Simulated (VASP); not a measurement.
# From one sheet to two: SnSe monolayer

What are the lattice, gap and band positions of SnSe monolayer, and what does a second sheet change?

Calculated with VASP 6.6.1; r2SCAN with rVV10; plane waves and PAW (Sn, Se).

### 1. The starting structure

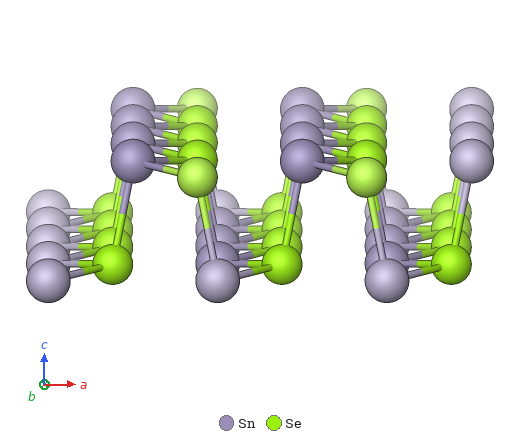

The starting structure, seen nearly edge on (tin purple, selenium green). 2×3×1 cells are drawn. Some periodic images of atoms are drawn too.

The cell holds 4 atoms: 2 Sn and 2 Se. Its edges and angles: a = 4.400 Å, b = 4.290 Å, c = 22.000 Å, α = 90.0°, β = 90.0°, γ = 90.0°. Vacuum lies along c.

Structure file:

```xyz
4
Lattice="4.4000 0.0000 0.0000 0.0000 4.2900 0.0000 0.0000 0.0000 22.0000" Properties=species:S:1:pos:R:3
Sn    0.5280    0.0000   12.4500
Sn    2.7280    2.1450    9.5500
Se    2.2000    2.1450   12.2500
Se    0.0000    0.0000    9.7500
```

### 2. Relaxing the monolayer

The sheet's cell relaxes in its plane with the atoms, while the vacuum is kept.

Contents of INCAR:

```
SYSTEM = SnSe
PREC = Normal
ENCUT = 350
EDIFF = 1E-06
NELM = 120
ISMEAR = 0
SIGMA = 0.03
LREAL = .FALSE.
ALGO = Normal
METAGGA = R2SCAN
LUSE_VDW = .TRUE.
IVDW_NL = 2
BPARAM = 11.95
CPARAM = 0.0093
LASPH = .TRUE.
NBANDS = 16
LORBIT = 11
LWAVE = .FALSE.
LCHARG = .FALSE.
KPAR = 4
IBRION = 2
NSW = 50
ISIF = 3
EDIFFG = -0.015
POTIM = 0.4
IDIPOL = 3
LDIPOL = .TRUE.
DIPOL = 0.5 0.5 0.5
LATTICE_CONSTRAINTS = .TRUE. .TRUE. .FALSE.
```

Contents of POSCAR:

```
SnSe
1.0
    4.4000000000      0.0000000000      0.0000000000
    0.0000000000      4.2900000000      0.0000000000
    0.0000000000      0.0000000000     22.0000000000
Sn Se
2 2
Direct
    0.1200000000      0.0000000000      0.5659090909
    0.6200000000      0.5000000000      0.4340909091
    0.5000000000      0.5000000000      0.5568181818
    0.0000000000      0.0000000000      0.4431818182
```

Contents of KPOINTS:

```
Automatic mesh
0
Gamma
7 7 1
0 0 0
```

Potentials, in the order of the species: Sn and Se (PBE family, release 64).

On the command line:

```sh
$ mpirun -np 4 vasp_std
```

Output:

```text
[banner, memory and clock lines left out]
running    4 mpi-ranks, on    1 nodes
 distrk:  each k-point on    1 cores,    4 groups
 distr:  one band on    1 cores,    1 groups

 POSCAR found type information on POSCAR SnSe
 POSCAR found :  2 types and       4 ions
|                                                                             |
|               ----> ADVICE to this user running VASP <----                  |
|                                                                             |
|     You have switched on vdW-DFT.                                           |
|     This routine was written and supplied by Jiri Klimes. We recommend      |
|     that you carefully read and cite the following publications:            |
|       J. Klimes, D.R. Bowler, A. Michelides                                 |
|          J. Phys.: Cond Matt. 22 022201 (2010)                              |
|       J. Klimes, D.R. Bowler, A. Michelides                                 |
|          Phys. Rev. B. 83, 195131 (2011)                                    |
|     and references therein.                                                 |
|                                                                             |

|                                                                             |
|               ----> ADVICE to this user running VASP <----                  |
|                                                                             |
|     You enforced a specific xc type in the INCAR file but a different       |
|     [... a line on the potential file left out ...]
|     I HOPE YOU KNOW WHAT YOU ARE DOING!                                     |
|                                                                             |

 LDA part: xc-table for (None), standard interpolation
 POSCAR, INCAR and KPOINTS ok, starting setup
 FFT: planning ... GRIDC
 FFT: planning ... GRID_SOFT
 FFT: planning ... GRID
 WAVECAR not read
 entering main loop
       N       E                     dE             d eps       ncg     rms          rms(c)
Total rVV10 correction in eV:      1.0531991    38.3248268
Total rVV10 correction in eV:      1.0531991    38.3248268
Total rVV10 correction in eV:      1.0531991    38.3248268
Total rVV10 correction in eV:      1.0531991    38.3248268
DAV:   1     0.594572275526E+02    0.59457E+02   -0.48699E+03   512   0.625E+02
DAV:   2    -0.635785273016E+02   -0.12304E+03   -0.11778E+03   760   0.131E+02
DAV:   3    -0.814055490012E+02   -0.17827E+02   -0.17670E+02   656   0.606E+01
DAV:   4    -0.818702229702E+02   -0.46467E+00   -0.46306E+00   672   0.120E+01
DAV:   5    -0.818790689031E+02   -0.88459E-02   -0.88340E-02   656   0.151E+00    0.526E+00
Total rVV10 correction in eV:      1.0639208    38.3269129
Total rVV10 correction in eV:      1.0639208    38.3269129
Total rVV10 correction in eV:      1.0639208    38.3269129
Total rVV10 correction in eV:      1.0639208    38.3269129
DAV:   6    -0.783704655975E+02    0.35086E+01   -0.18998E+00   632   0.722E+00    0.369E+00
Total rVV10 correction in eV:      1.0739082    38.3284168
Total rVV10 correction in eV:      1.0739082    38.3284168
Total rVV10 correction in eV:      1.0739082    38.3284168
Total rVV10 correction in eV:      1.0739082    38.3284168
DAV:   7    -0.784134181396E+02   -0.42953E-01   -0.36273E-01   736   0.303E+00    0.129E+00
Total rVV10 correction in eV:      1.0780285    38.3289154
Total rVV10 correction in eV:      1.0780285    38.3289154
Total rVV10 correction in eV:      1.0780285    38.3289154
Total rVV10 correction in eV:      1.0780285    38.3289154
DAV:   8    -0.784185013807E+02   -0.50832E-02   -0.18551E-02   696   0.875E-01    0.348E-01
Total rVV10 correction in eV:      1.0820439    38.3291869
Total rVV10 correction in eV:      1.0820439    38.3291869
Total rVV10 correction in eV:      1.0820439    38.3291869
Total rVV10 correction in eV:      1.0820439    38.3291869
DAV:   9    -0.784201130699E+02   -0.16117E-02   -0.58913E-03   696   0.542E-01    0.196E-01
Total rVV10 correction in eV:      1.0826338    38.3289069
Total rVV10 correction in eV:      1.0826338    38.3289069
Total rVV10 correction in eV:      1.0826338    38.3289069
Total rVV10 correction in eV:      1.0826338    38.3289069
DAV:  10    -0.784208502402E+02   -0.73717E-03   -0.67867E-04   616   0.148E-01    0.578E-02
Total rVV10 correction in eV:      1.0851014    38.3282153
Total rVV10 correction in eV:      1.0851014    38.3282153
Total rVV10 correction in eV:      1.0851014    38.3282153
Total rVV10 correction in eV:      1.0851014    38.3282153
DAV:  11    -0.784228224279E+02   -0.19722E-02   -0.18574E-03   608   0.251E-01    0.532E-02
Total rVV10 correction in eV:      1.0858375    38.3276888
Total rVV10 correction in eV:      1.0858375    38.3276888
Total rVV10 correction in eV:      1.0858375    38.3276888
Total rVV10 correction in eV:      1.0858375    38.3276888
DAV:  12    -0.784233899227E+02   -0.56749E-03   -0.12284E-04   648   0.660E-02    0.216E-02
Total rVV10 correction in eV:      1.0874470    38.3263411
Total rVV10 correction in eV:      1.0874470    38.3263411
Total rVV10 correction in eV:      1.0874470    38.3263411
Total rVV10 correction in eV:      1.0874470    38.3263411
DAV:  13    -0.784248528317E+02   -0.14629E-02   -0.91137E-04   512   0.173E-01    0.966E-03
Total rVV10 correction in eV:      1.0878656    38.3257638
Total rVV10 correction in eV:      1.0878656    38.3257638
Total rVV10 correction in eV:      1.0878656    38.3257638
Total rVV10 correction in eV:      1.0878656    38.3257638
DAV:  14    -0.784252233037E+02   -0.37047E-03   -0.14075E-04   624   0.810E-02    0.954E-03
Total rVV10 correction in eV:      1.0882485    38.3251238
Total rVV10 correction in eV:      1.0882485    38.3251238
Total rVV10 correction in eV:      1.0882485    38.3251238
Total rVV10 correction in eV:      1.0882485    38.3251238
DAV:  15    -0.784254894857E+02   -0.26618E-03   -0.29245E-04   512   0.979E-02    0.437E-03
Total rVV10 correction in eV:      1.0883431    38.3249542
Total rVV10 correction in eV:      1.0883431    38.3249542
Total rVV10 correction in eV:      1.0883431    38.3249542
Total rVV10 correction in eV:      1.0883431    38.3249542
DAV:  16    -0.784255592364E+02   -0.69751E-04   -0.37900E-05   712   0.313E-02    0.158E-03
Total rVV10 correction in eV:      1.0883732    38.3248278
Total rVV10 correction in eV:      1.0883732    38.3248278
Total rVV10 correction in eV:      1.0883732    38.3248278
Total rVV10 correction in eV:      1.0883732    38.3248278
DAV:  17    -0.784256406804E+02   -0.81444E-04   -0.25306E-05   704   0.241E-02    0.856E-04
Total rVV10 correction in eV:      1.0883688    38.3248198
[...]
Total rVV10 correction in eV:      1.0883566    38.3248323
Total rVV10 correction in eV:      1.0883566    38.3248323
DAV:  21    -0.784256688966E+02   -0.16016E-05   -0.21990E-07   568   0.381E-03    0.125E-04
Total rVV10 correction in eV:      1.0883558    38.3248310
Total rVV10 correction in eV:      1.0883558    38.3248310
Total rVV10 correction in eV:      1.0883558    38.3248310
Total rVV10 correction in eV:      1.0883558    38.3248310
DAV:  22    -0.784256697112E+02   -0.81467E-06   -0.91795E-08   520   0.257E-03
Total rVV10 correction in eV:      1.0883551    38.3248277
Total rVV10 correction in eV:      1.0883551    38.3248277
Total rVV10 correction in eV:      1.0883551    38.3248277
Total rVV10 correction in eV:      1.0883551    38.3248277
Total rVV10 correction in eV:      1.0883552    38.3248286
Total rVV10 correction in eV:      1.0883552    38.3248286
Total rVV10 correction in eV:      1.0883552    38.3248286
Total rVV10 correction in eV:      1.0883552    38.3248286
   1 F= -.78425670E+02 E0= -.78425670E+02  d E =-.784257E+02
 curvature:   0.00 expect dE= 0.000E+00 dE for cont linesearch  0.000E+00
 trial: gam= 0.00000 g(F)=  0.601E-01 g(S)=  0.356E-01 ort = 0.000E+00 (trialstep = 0.100E+01)
 search vector abs. value=  0.956E-01
 bond charge predicted
       N       E                     dE             d eps       ncg     rms          rms(c)
Total rVV10 correction in eV:      1.0900995    38.3248291
Total rVV10 correction in eV:      1.0900995    38.3248291
Total rVV10 correction in eV:      1.0900995    38.3248291
Total rVV10 correction in eV:      1.0900995    38.3248291
DAV:   1    -0.784981315254E+02   -0.72463E-01   -0.22610E+00   616   0.821E+00    0.986E-01
Total rVV10 correction in eV:      1.0933410    38.3250418
Total rVV10 correction in eV:      1.0933410    38.3250418
Total rVV10 correction in eV:      1.0933410    38.3250418
Total rVV10 correction in eV:      1.0933410    38.3250418
DAV:   2    -0.784902548643E+02    0.78767E-02   -0.15131E-01   600   0.215E+00    0.523E-01
Total rVV10 correction in eV:      1.0949611    38.3250233
Total rVV10 correction in eV:      1.0949611    38.3250233
Total rVV10 correction in eV:      1.0949611    38.3250233
Total rVV10 correction in eV:      1.0949611    38.3250233
DAV:   3    -0.784870359360E+02    0.32189E-02   -0.14348E-02   720   0.621E-01    0.219E-01
Total rVV10 correction in eV:      1.0959798    38.3249464
Total rVV10 correction in eV:      1.0959798    38.3249464
Total rVV10 correction in eV:      1.0959798    38.3249464
Total rVV10 correction in eV:      1.0959798    38.3249464
DAV:   4    -0.784861495189E+02    0.88642E-03   -0.14531E-03   600   0.241E-01    0.859E-02
Total rVV10 correction in eV:      1.0966754    38.3248954
Total rVV10 correction in eV:      1.0966754    38.3248954
Total rVV10 correction in eV:      1.0966754    38.3248954
Total rVV10 correction in eV:      1.0966754    38.3248954
DAV:   5    -0.784860607680E+02    0.88751E-04   -0.54698E-04   672   0.141E-01    0.525E-02
Total rVV10 correction in eV:      1.0968872    38.3248595
Total rVV10 correction in eV:      1.0968872    38.3248595
Total rVV10 correction in eV:      1.0968872    38.3248595
Total rVV10 correction in eV:      1.0968872    38.3248595
DAV:   6    -0.784860951667E+02   -0.34399E-04   -0.55158E-05   712   0.455E-02    0.761E-03
Total rVV10 correction in eV:      1.0969506    38.3248443
Total rVV10 correction in eV:      1.0969506    38.3248443
Total rVV10 correction in eV:      1.0969506    38.3248443
Total rVV10 correction in eV:      1.0969506    38.3248443
DAV:   7    -0.784860995250E+02   -0.43583E-05   -0.65696E-06   704   0.160E-02    0.261E-03
Total rVV10 correction in eV:      1.0969500    38.3248354
Total rVV10 correction in eV:      1.0969500    38.3248354
Total rVV10 correction in eV:      1.0969500    38.3248354
Total rVV10 correction in eV:      1.0969500    38.3248354
DAV:   8    -0.784861018265E+02   -0.23015E-05   -0.11447E-06   584   0.707E-03    0.146E-03
Total rVV10 correction in eV:      1.0969492    38.3248285
Total rVV10 correction in eV:      1.0969492    38.3248285
Total rVV10 correction in eV:      1.0969492    38.3248285
Total rVV10 correction in eV:      1.0969492    38.3248285
DAV:   9    -0.784861029060E+02   -0.10795E-05   -0.62028E-07   544   0.582E-03    0.416E-04
Total rVV10 correction in eV:      1.0969450    38.3248276
Total rVV10 correction in eV:      1.0969450    38.3248276
Total rVV10 correction in eV:      1.0969450    38.3248276
Total rVV10 correction in eV:      1.0969450    38.3248276
DAV:  10    -0.784861036772E+02   -0.77119E-06   -0.23369E-07   464   0.456E-03
Total rVV10 correction in eV:      1.0969367    38.3248285
Total rVV10 correction in eV:      1.0969367    38.3248285
Total rVV10 correction in eV:      1.0969367    38.3248285
Total rVV10 correction in eV:      1.0969367    38.3248285
Total rVV10 correction in eV:      1.0969408    38.3248299
Total rVV10 correction in eV:      1.0969408    38.3248299
Total rVV10 correction in eV:      1.0969408    38.3248299
Total rVV10 correction in eV:      1.0969408    38.3248299
   2 F= -.78486104E+02 E0= -.78486104E+02  d E =-.604340E-01
[... from here on, the cycles between the ionic steps are left out ...]
   3 F= -.78491716E+02 E0= -.78491716E+02  d E =-.660464E-01
   4 F= -.78521426E+02 E0= -.78521426E+02  d E =-.297101E-01
   5 F= -.78537879E+02 E0= -.78537879E+02  d E =-.461634E-01
   6 F= -.78538149E+02 E0= -.78538149E+02  d E =-.464332E-01
   7 F= -.78541190E+02 E0= -.78541190E+02  d E =-.304025E-02
   8 F= -.78542474E+02 E0= -.78542474E+02  d E =-.432431E-02
   9 F= -.78542619E+02 E0= -.78542619E+02  d E =-.446996E-02
  10 F= -.78543018E+02 E0= -.78543018E+02  d E =-.398644E-03
  11 F= -.78543123E+02 E0= -.78543123E+02  d E =-.504095E-03
  12 F= -.78543148E+02 E0= -.78543148E+02  d E =-.528931E-03
  13 F= -.78543341E+02 E0= -.78543341E+02  d E =-.192422E-03
  14 F= -.78543845E+02 E0= -.78543845E+02  d E =-.696649E-03
  15 F= -.78544533E+02 E0= -.78544533E+02  d E =-.138483E-02
  16 F= -.78544503E+02 E0= -.78544503E+02  d E =-.135478E-02
  17 F= -.78544767E+02 E0= -.78544767E+02  d E =-.161839E-02
 curvature:  -5.91 expect dE=-0.292E-03 dE for cont linesearch -0.799E-06
 ZBRENT: interpolating
 opt :   4.6180  next Energy=   -78.544768 (dE=-0.162E-02)
 bond charge predicted
       N       E                     dE             d eps       ncg     rms          rms(c)
Total rVV10 correction in eV:      1.0791197    38.3248317
Total rVV10 correction in eV:      1.0791197    38.3248317
Total rVV10 correction in eV:      1.0791197    38.3248317
Total rVV10 correction in eV:      1.0791197    38.3248317
DAV:   1    -0.785447665156E+02    0.69185E-07   -0.80769E-04   512   0.146E-01    0.144E-02
Total rVV10 correction in eV:      1.0790793    38.3248319
Total rVV10 correction in eV:      1.0790793    38.3248319
Total rVV10 correction in eV:      1.0790793    38.3248319
Total rVV10 correction in eV:      1.0790793    38.3248319
DAV:   2    -0.785447677480E+02   -0.12324E-05   -0.34196E-05   640   0.338E-02    0.691E-03
Total rVV10 correction in eV:      1.0790580    38.3248318
Total rVV10 correction in eV:      1.0790580    38.3248318
Total rVV10 correction in eV:      1.0790580    38.3248318
Total rVV10 correction in eV:      1.0790580    38.3248318
DAV:   3    -0.785447676352E+02    0.11279E-06   -0.16134E-06   400   0.838E-03
Total rVV10 correction in eV:      1.0790227    38.3248259
Total rVV10 correction in eV:      1.0790227    38.3248259
Total rVV10 correction in eV:      1.0790227    38.3248259
Total rVV10 correction in eV:      1.0790227    38.3248259
Total rVV10 correction in eV:      1.0790379    38.3248312
Total rVV10 correction in eV:      1.0790379    38.3248312
Total rVV10 correction in eV:      1.0790379    38.3248312
Total rVV10 correction in eV:      1.0790379    38.3248312
  18 F= -.78544768E+02 E0= -.78544768E+02  d E =-.161945E-02
 curvature:  -8.15 expect dE=-0.395E-03 dE for cont linesearch -0.150E-06
 trial: gam= 0.00572 g(F)=  0.256E-04 g(S)=  0.228E-04 ort = 0.677E-05 (trialstep = 0.115E+01)
 search vector abs. value=  0.486E-04
 reached required accuracy - stopping structural energy minimisation
```

The job ended after 21 min (4 MPI ranks of Intel Xeon Platinum 8259CL at 2.50GHz (Skylake/Cascade Lake), shared host; peak memory 1.6 GiB; 79 min of CPU time).

Lines that name or quote the potential files are left out of all logs, and their timing lines are given in words.

[end of part 1 of 4]

[Lines on the potential files, build, host, timing and source positions are cut from VASP's logs without a mark.]

[Logs are printed without paths, hosts, clocks, repeated set-up lines and the standing remarks that a program may print on its own settings, such as how far it seeks lower states.]

[Hosts, paths, dates, database ids (printed as entryN), source tags and the programs' standing remarks are cut or masked in the printed files.]

[Runs that stopped without an error message from VASP are left out.]

[In band tables of VASP the shares of atoms and orbitals are scaled to a sum of 1 inside the atoms' spheres.]
